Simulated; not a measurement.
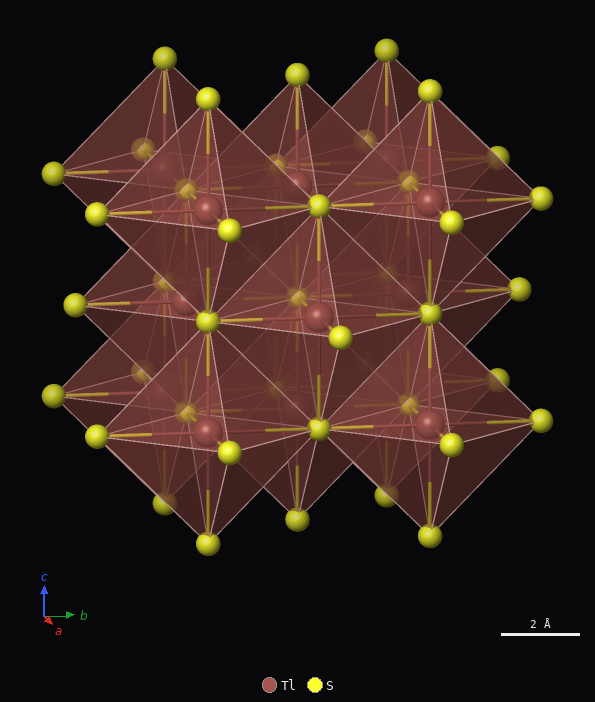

Figure 1. The structure as given in the input (polyhedral view of the cell 4 times as large as that of the calculation, set on its symmetry axes, seen slightly off an axis; polyhedra are completed across the faces of the cell).

**TlS: geometry relaxation**

TlS (Fm-3m, 2 atoms in the cell), computed with DFT PBE, scalar-relativistic, plane waves, PAW, no spin polarisation.

The structure was made by a generator, so it may or may not be a known phase.

Input file:
```yaml
crystal:
  lattice:
    - [0.0, 2.9279456016, 2.9279456016]
    - [2.9279456016, 0.0, 2.9279456016]
    - [2.9279456016, 2.9279456016, 0.0]
  atoms:
    - { symbol: Tl, position: [0.0, 0.0, 0.0] }
    - { symbol: S, position: [0.5, 0.5, 0.5] }
basis:
  ecutwfc: 420
kpoints:
  mp_grid: { grid: [16, 16, 16] }
hamiltonian:
  xc: pbe
scf:
  occupations: { method: fermi_dirac, width: 0.15 }
output:
  forces: true
  stress: true
  eigenvalues: true
relax:
  adjacent_minimum: "off"
  f_tol: 0.001
  max_steps: 60
  cell: { stress_tol: 0.01 }
```

Hardware: 1 thread of Arm Neoverse V1, 24 GiB of memory available, shared host.

Launch command:
```bash
dft run input.yaml --threads 1 --pin off --max-ram 2560MiB --backend cpu --events-out ev --progress --plain --runs-dir out
```

The program's output:
```
Engine: dft, aarch64-unknown-linux-gnu
Pseudopotentials: kind: paw
Pseudopotential: Tl, paw, valence charge 13, recommended cutoff 420 eV (normal), Tl.paw
Pseudopotential: S, paw, valence charge 6, recommended cutoff 420 eV (normal), S.paw
Functional definition: PBE
  parameter kappa = 0.804
  parameter beta = 0.06672455060314922
  exchange = pbe_x(kappa = kappa, mu = beta*pi^2/3)
  correlation = pbe_c(beta = beta)
Crystal: 2 atoms, lattice volume = 50.202 Å³
Basis set: ecut = 420 eV, 941 PW (Γ), exchange–correlation on 60×60×60 points (8 copies of the dense FFT grid, shifted against one another)
Bands: 14, of which v1, the nominal top of the filled ones, is band 10 counted from 1 (9 counted from 0)
Symmetry: 48 space group operations
Space group: Fm-3m (ITA 225), of the structure as read, at distance tolerance 3.7e-5 Å
k-points: 145 of 4096
Non-local potential: Tl, projectors of the file, l = 0: 2, l = 1: 2, l = 2: 2, l = 3: 1
Non-local potential: S, projectors of the file, l = 0: 2, l = 1: 2, l = 2: 2
PAW form: soft (Blöchl's): semilocal exchange-correlation on the pseudo side does not see the compensation charge
PAW one-centre angular grid: Tl, 590 points (default); XC on 64 Gauss nodes
PAW one-centre angular grid: S, 110 points (default); XC on 64 Gauss nodes
Initial density: superposition of atomic densities (neutral atoms: chi_scale 0, normalization atom), corrected by the library's trained network
Initial wavefunctions: pseudopotential atomic-orbital guess
Functional: x = pbe(κ = 0.804, μ = 0.2195149727645171), c = pbe(β = 0.06672455060314922)
SCF iter   1: F=—  HF=-12346.615347 eV  |F-HF|=—  |Δ(HF+E_count)|=         —  Δρ=9.12e-4  dr2=5.37e-4  ethr=1.77e-3  ⟨swp⟩=5.3  Hψ=11286  notcnv=0
preconditioner: auto → Kerker (q_TF=auto, 2.320 Å⁻¹)  [metal: Δε(μ)=0.052 eV  Ē_g=13.409 eV  σ=0.150 eV  W_gap=0.09  n_scr=14 (ndim 8)  ℏωp=22.8 eV  f_vac=0.001  D(μ)=1.03/eV (n_scr^D=8)]
SCF iter   2: F=—  HF=-12346.613820 eV  |F-HF|=—  |Δ(HF+E_count)|=   1.53e-3  Δρ=5.53e-4  dr2=8.96e-5  ethr=2.82e-6  ⟨swp⟩=2.1  Hψ=4356  notcnv=0
SCF iter   3: F=—  HF=-12346.613870 eV  |F-HF|=—  |Δ(HF+E_count)|=   5.06e-5  Δρ=2.07e-4  dr2=1.82e-5  ethr=4.72e-7  ⟨swp⟩=2.0  Hψ=3264  notcnv=0
SCF iter   4: F=—  HF=-12346.613880 eV  |F-HF|=—  |Δ(HF+E_count)|=   1.00e-5  Δρ=6.26e-5  dr2=3.49e-6  ethr=9.56e-8  ⟨swp⟩=2.4  Hψ=2961  notcnv=0
SCF iter   5: F=—  HF=-12346.613882 eV  |F-HF|=—  |Δ(HF+E_count)|=   1.42e-6  Δρ=1.39e-5  dr2=1.83e-7  ethr=1.84e-8  ⟨swp⟩=2.3  Hψ=3306  notcnv=0
SCF iter   6: F=-12346.613882 eV  HF=-12346.613882 eV  |F-HF|=7.07e-9  |Δ(HF+E_count)|=   1.44e-7  Δρ=3.29e-6  dr2=5.45e-9  ethr=5.26e-10  ⟨swp⟩=5.0  Hψ=9459  notcnv=0
SCF 1 converged in 6 iterations: F = -12346.613882 eV  dr2 = 5.45e-9
  greatest PAW one-centre occupation: 0.967 electrons in one spin orbital (limit 2), on the Tl atom at site 0 (counted from 0), in its partial waves of l = 2
relax step   1: F+E_penalty+E_count = -12346.61388189 eV  Δ(F+E_penalty+E_count) = +0.000e0 eV  max|allowed force component| = 5.456e-30 eV/Å  Δτ_max = 0.0000 Å  P = +0.166 GPa  Ω = 50.202 Å³  (6 SCF iters, dr2 threshold 1.00e-7 eV, accepted)
Crystal: 2 atoms, lattice volume = 50.428 Å³
Basis set: ecut = 420 eV, 965 PW (Γ), exchange–correlation on 60×60×60 points (8 copies of the dense FFT grid, shifted against one another)
Initial density: handed on by an earlier stage of this run
Initial wavefunctions: those handed on with the density
iter 1 solved again at ethr=2.17e-8 eV; its pass at ethr=3.10e-3 eV (dr2=4.12e-6 eV) is discarded
SCF iter   1: F=—  HF=-12346.613923 eV  |F-HF|=—  |Δ(HF+E_count)|=         —  Δρ=7.58e-5  dr2=3.41e-6  ethr=2.17e-8  ⟨swp⟩=2.1  Hψ=12811  notcnv=0
preconditioner: auto → Kerker (q_TF=auto, 2.319 Å⁻¹)  [metal: Δε(μ)=0.047 eV  Ē_g=13.386 eV  σ=0.150 eV  W_gap=0.08  n_scr=14 (ndim 8)  ℏωp=22.8 eV  f_vac=0.003  D(μ)=1.03/eV (n_scr^D=8)]
SCF iter   2: F=—  HF=-12346.613929 eV  |F-HF|=—  |Δ(HF+E_count)|=   5.48e-6  Δρ=4.55e-5  dr2=1.30e-6  ethr=1.79e-8  ⟨swp⟩=1.0  Hψ=2030  notcnv=0
SCF iter   3: F=—  HF=-12346.613929 eV  |F-HF|=—  |Δ(HF+E_count)|=   4.08e-7  Δρ=1.28e-5  dr2=1.21e-7  ethr=6.84e-9  ⟨swp⟩=2.7  Hψ=3493  notcnv=0
SCF iter   4: F=-12346.613929 eV  HF=-12346.613929 eV  |F-HF|=1.09e-8  |Δ(HF+E_count)|=   1.53e-7  Δρ=3.07e-6  dr2=5.13e-9  ethr=3.64e-10  ⟨swp⟩=5.0  Hψ=9346  notcnv=0
SCF 2 converged in 4 iterations: F = -12346.613929 eV  dr2 = 5.13e-9
relax step   2: F+E_penalty+E_count = -12346.61392912 eV  Δ(F+E_penalty+E_count) = -4.724e-5 eV  max|allowed force component| = 1.693e-30 eV/Å  Δτ_max = 0.0000 Å  P = -0.038 GPa  Ω = 50.428 Å³  energy of the carried Pulay correction = -4.307e-5 eV  (4 SCF iters, dr2 threshold 6.91e-8 eV, accepted)
Crystal: 2 atoms, lattice volume = 50.386 Å³
iter 1 solved again at ethr=6.85e-10 eV; its pass at ethr=3.10e-3 eV (dr2=1.30e-7 eV) is discarded
SCF iter   1: F=—  HF=-12346.613936 eV  |F-HF|=—  |Δ(HF+E_count)|=         —  Δρ=1.49e-5  dr2=1.10e-7  ethr=6.85e-10  ⟨swp⟩=2.2  Hψ=12853  notcnv=0
preconditioner: auto → Kerker (q_TF=auto, 2.319 Å⁻¹)  [metal: Δε(μ)=0.047 eV  Ē_g=13.389 eV  σ=0.150 eV  W_gap=0.08  n_scr=14 (ndim 8)  ℏωp=22.8 eV  f_vac=0.003  D(μ)=1.03/eV (n_scr^D=8)]
SCF iter   2: F=—  HF=-12346.613942 eV  |F-HF|=—  |Δ(HF+E_count)|=   5.57e-6  Δρ=8.47e-6  dr2=3.49e-8  ethr=5.79e-10  ⟨swp⟩=1.0  Hψ=2030  notcnv=0
SCF iter   3: F=-12346.613942 eV  HF=-12346.613942 eV  |F-HF|=2.14e-9  |Δ(HF+E_count)|=   2.50e-9  Δρ=2.06e-6  dr2=2.98e-9  ethr=1.86e-11  ⟨swp⟩=3.0  Hψ=7929  notcnv=0
SCF 3 converged in 3 iterations: F = -12346.613942 eV  dr2 = 2.98e-9
relax step   3: F+E_penalty+E_count = -12346.61394203 eV  Δ(F+E_penalty+E_count) = -1.290e-5 eV  max|allowed force component| = 2.851e-30 eV/Å  Δτ_max = 0.0000 Å  P = -0.000 GPa  Ω = 50.386 Å³  energy of the carried Pulay correction = -3.512e-5 eV  (3 SCF iters, dr2 threshold 3.53e-9 eV, accepted)
Initial wavefunctions: pseudopotential atomic-orbital guess (no wavefunctions were taken with the density)
iter 1 solved again at ethr=5.58e-7 eV; its pass at ethr=3.10e-3 eV (dr2=1.06e-4 eV) is discarded
SCF iter   1: F=—  HF=-12346.613972 eV  |F-HF|=—  |Δ(HF+E_count)|=         —  Δρ=5.62e-6  dr2=5.17e-9  ethr=5.58e-7  ⟨swp⟩=3.2  Hψ=16821  notcnv=0
eigensolver tolerance schedule: the retry pair's looser diagonalisation over-reported the residual by 20505.24 of it (diagonalisation noise at an unbounded share of the residual, at the tolerance the schedule requests for it); recorded, not acted on — ethr = c·dr2/N_el stays at c = 1.0e-1
SCF iter   2: F=—  HF=-12346.613977 eV  |F-HF|=—  |Δ(HF+E_count)|=   5.35e-6  Δρ=3.08e-6  dr2=2.28e-9  ethr=2.72e-11  ⟨swp⟩=2.7  Hψ=4052  notcnv=0
SCF iter   3: F=—  HF=-12346.613977 eV  |F-HF|=—  |Δ(HF+E_count)|=   2.38e-9  Δρ=8.05e-7  dr2=4.77e-10  ethr=1.20e-11  ⟨swp⟩=2.0  Hψ=3079  notcnv=0
SCF iter   4: F=—  HF=-12346.613977 eV  |F-HF|=—  |Δ(HF+E_count)|=  1.31e-10  Δρ=3.68e-7  dr2=1.06e-10  ethr=2.51e-12  ⟨swp⟩=2.5  Hψ=3501  notcnv=0
SCF iter   5: F=—  HF=-12346.613977 eV  |F-HF|=—  |Δ(HF+E_count)|=  1.02e-10  Δρ=8.91e-8  dr2=2.67e-12  ethr=5.60e-13 (applied; sched 1.00e-12)  ⟨swp⟩=2.1  Hψ=3415  notcnv=0
SCF iter   6: F=-12346.613977 eV  HF=-12346.613977 eV  |F-HF|=3.64e-12  |Δ(HF+E_count)|=  9.09e-12  Δρ=1.99e-8  dr2=1.29e-13  ethr=1.00e-12  ⟨swp⟩=5.0  Hψ=7306  notcnv=0
SCF 4 converged in 6 iterations: F = -12346.613977 eV  dr2 = 1.29e-13
relax step   4: F+E_penalty+E_count = -12346.61397701 eV  Δ(F+E_penalty+E_count) = -3.499e-5 eV  max|allowed force component| = 2.071e-30 eV/Å  Δτ_max = 0.0000 Å  P = -0.000 GPa  Ω = 50.386 Å³  stress off target by 3.14e-4 GPa  SCF on the basis re-selected at this cell (its energy is not comparable with the rows above)  (6 SCF iters)
```

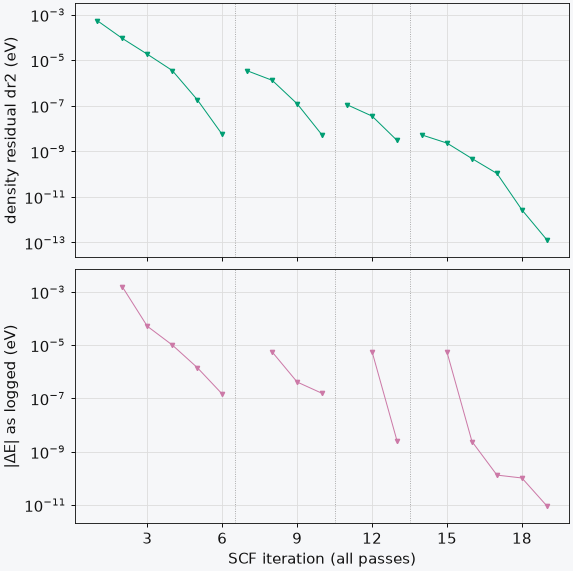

Figure 2. Convergence of the self-consistent field: density residual dr2 and size of the energy change against the SCF iteration. The dotted lines part the SCF passes of the relaxation: geometry steps, rejected trials and re-solves on a re-selected basis. The passes take 6, 4, 3 and 6 iterations.

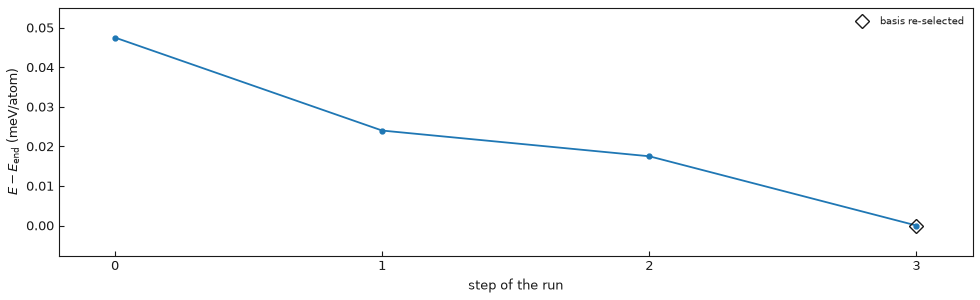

Figure 3. Progress of the relaxation, step by step (the first geometry is step 0 here and step 1 in the log). The atoms keep their places relative to the cell (all moves are under 0.005 Å). Over 2 geometry steps the energy falls by next to nothing (0.0 meV per atom). All forces vanish by symmetry, so only the cell relaxes. Pressure: 0.17 GPa at the start and 0.00 GPa at the end. A last SCF at the same geometry on a re-selected plane-wave basis shifts the energy by next to nothing (0.0 meV per atom).

```
basis re-selected at this cell: Δ(F+E_penalty+E_count) = -3.499e-5 eV, ΔP = -0.000 GPa vs the last step (what re-selecting the basis moved, of the pressure what is left beyond the Pulay correction that the steps carried, after the strain that the cell walked since its last selection, with what the two solves' SCF thresholds leave and, on support functions, any second-order correction that the steps lacked; it is no measure of the basis error at this ecutwfc). This SCF's stress stands 3.14e-4 GPa from its target on what of the cell is left free (relax.cell.stress_tol is 1.00e-2 GPa) and its largest allowed force component is 2.07e-30 eV/Å (relax.f_tol is 1.00e-3 eV/Å): within both
SCF converged after 6 iterations
Free energy (F): -12346.613977 eV
Harris-Foulkes:  -12346.613977 eV  (|F-HF|=3.64e-12)
Internal energy: -12346.539873 eV  (E = F + TS)
E sigma→0 (E₀):  -12346.576925 eV
Entropy (-TS):   -0.074104 eV (-37.052 meV/atom)
Fermi energy:    7.664846 eV
--- Per-component energies (eV) ---
  E_band       = -8.439868
  E_kinetic    = 439.972303
  E_local      = -1068.295396  (includes V_loc(G=0)·N_el)
  E_nonlocal   = 346.639150
  E_hartree    = 390.801110
  E_xc         = -326.159210
  E_vxc        = -227.451973  (∫ρ·V_xc dr)
  E_paw        = -10766.549288  (= ΣΔE_a)
  E_vpaw       = -280.906213  (= ΣTr[D̂ρ^β])
  E_aug_tail   = 0.000035  (compensation charges beyond the density's cutoff)
  E_ewald      = -1362.948577
  E_smearing   = -0.074104  (= −TS)
  E_closure    = 0.000000  (closes the sum)
  Σ components = -12346.613977   (vs F -12346.613977, Δ=0.00e0)
--- Forces (eV/Å), atoms counted from 1 ---
  atom   1  Tl    -0.00000000     0.00000000    -0.00000000
  atom   2  S      0.00000000    -0.00000000     0.00000000
  max |Σ_I F_I| component: 3.22e-30 eV/Å
--- Stress (GPa, compression-positive) ---
       -0.000314      -0.000000      -0.000000
       -0.000000      -0.000314      -0.000000
       -0.000000      -0.000000      -0.000314
  P = ⅓ Tr σ = -0.0003 GPa (-0.003 kbar)
--- Band table (eV; the first three rows and the last of 145) ---
  k-point 0: bands = ["-5.4254", "-3.1606", "-3.1606", "-3.1606", "-3.1514", "-3.1514", "4.1264", "5.9556", "5.9556", "5.9556", "15.3986", "15.3986", "15.3986", "15.6077"]
  k-point 1: bands = ["-5.3968", "-3.1611", "-3.1598", "-3.1598", "-3.1527", "-3.1527", "3.8861", "5.9720", "5.9720", "6.1901", "14.6161", "14.9570", "14.9570", "15.8184"]
  k-point 2: bands = ["-5.3130", "-3.1706", "-3.1706", "-3.1626", "-3.1429", "-3.1429", "3.3712", "6.0199", "6.0199", "6.6870", "13.6175", "14.2613", "14.2613", "15.9076"]
  k-point 144: bands = ["-4.8868", "-3.1827", "-3.1333", "-3.1333", "-3.0135", "-2.3248", "2.2807", "3.9655", "3.9655", "7.7411", "11.8500", "13.4918", "13.4918", "17.6178"]
--- Relaxed structure (3 steps of the walk, 3 accepted, 1 SCFs on fresh bases) ---
  F+E_penalty+E_count = -12346.61397701 eV   max|allowed force component| = 2.071e-30 eV/Å   (the final SCF, on the basis selected at the relaxed cell)
  cell:  # Å, volume = 50.3863 Å³
    - [-2.547743545818842e-34, 2.9315294022050424, 2.9315294022050424]
    - [2.9315294022050424, -1.5795653301976327e-33, 2.9315294022050424]
    - [2.9315294022050424, 2.9315294022050424, -1.2228950408320461e-33]
  atoms:
    - { symbol: Tl, position: [-4.710629542405099e-37, 8.35066146158496e-37, 8.350661461569381e-37] }
    - { symbol: S, position: [0.5, 0.5, 0.5] }
```

Trajectory as extended XYZ (Å, eV, eV/Å), 4 frames, from step=1 to step=4:
```
2
Lattice="0.0000 2.9279 2.9279 2.9279 0.0000 2.9279 2.9279 2.9279 0.0000" Properties=species:S:1:pos:R:3:forces:R:3 step=1 energy=-12346.61388 pressure_GPa=0.17
Tl    0.0000    0.0000    0.0000    0.0000   0.0000   0.0000
S     2.9279    2.9279    2.9279    0.0000   0.0000   0.0000
2
Lattice="0.0000 2.9323 2.9323 2.9323 0.0000 2.9323 2.9323 2.9323 0.0000" Properties=species:S:1:pos:R:3:forces:R:3 step=2 energy=-12346.61393 pressure_GPa=-0.04
Tl    0.0000    0.0000    0.0000    0.0000   0.0000   0.0000
S     2.9323    2.9323    2.9323    0.0000   0.0000   0.0000
2
Lattice="0.0000 2.9315 2.9315 2.9315 0.0000 2.9315 2.9315 2.9315 0.0000" Properties=species:S:1:pos:R:3:forces:R:3 step=3 energy=-12346.61394 pressure_GPa=-0.00
Tl    0.0000    0.0000    0.0000    0.0000   0.0000   0.0000
S     2.9315    2.9315    2.9315    0.0000   0.0000   0.0000
2
Lattice="0.0000 2.9315 2.9315 2.9315 0.0000 2.9315 2.9315 2.9315 0.0000" Properties=species:S:1:pos:R:3:forces:R:3 step=4 energy=-12346.61398 pressure_GPa=-0.00
Tl    0.0000    0.0000    0.0000    0.0000   0.0000   0.0000
S     2.9315    2.9315    2.9315    0.0000   0.0000   0.0000
```

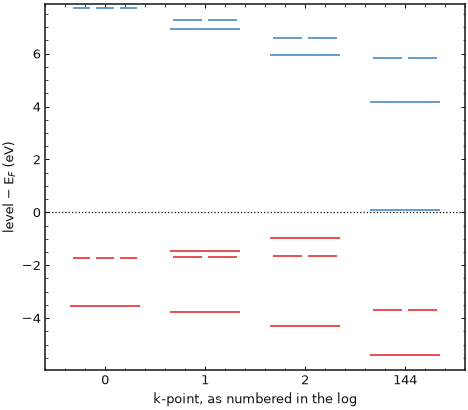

Figure 4. Kohn–Sham levels near the Fermi level (dotted) at the few k-points that the log prints; levels within 0.02 eV of each other stand side by side. The system is metallic on the full mesh.

Results in brief:

| quantity | value |
| --- | --- |
| outcome | converged |
| space group (tolerance 0.01 Å) | Fm-3m (225) |
| electrons treated | 19 |
| free energy | −12346.6140 eV |
| Fermi energy | 7.665 eV |
| gap on the k-point mesh | none (metallic) |
| pressure | 0.00 GPa |
| final volume | 50.39 Å³ |
| largest force (length of the vector) at the end | under 0.001 eV/Å |
| final cell | a = 4.146 Å, b = 4.146 Å, c = 4.146 Å, α = 60.00°, β = 60.00°, γ = 60.00° |
| wall time | 21 s |
| peak memory | 0.39 GiB |

Remarks:

Spin–orbit coupling is left out, which matters for Tl. The cell holds an odd number of electrons but the run has no spin polarisation, so it comes out as a metal.
